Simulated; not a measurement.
# The band structure of PtTe₂

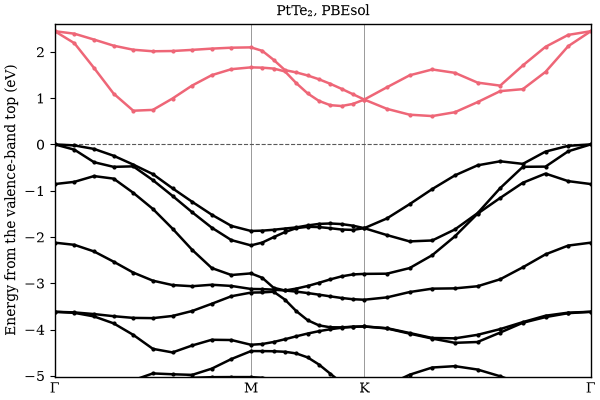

A single layer of PtTe₂ with a hexagonal cell, 2.8 Å from its lowest to its highest nuclei; a = 3.930 Å in the plane. The bands below were computed with PBEsol (a plane-wave cutoff of 420 eV and 6 × 6 × 1 k-points). Dots are the computed points. Zero is the top of the valence band.

Along this path the valence-band top lies at Γ and the conduction-band bottom between K and Γ (about 30 % of the way from K). The gap between them is 0.61 eV and indirect; the smallest vertical gap is 1.16 eV, between Γ and M (about 40 % of the way from Γ). Spin–orbit coupling is left out.

Run time: 1.9 s on 8 threads of Arm Neoverse V2, shared host (SCF and bands, PBEsol, Te2Pt, 3 atoms, k-mesh 6×6×1, cutoff 420 eV).
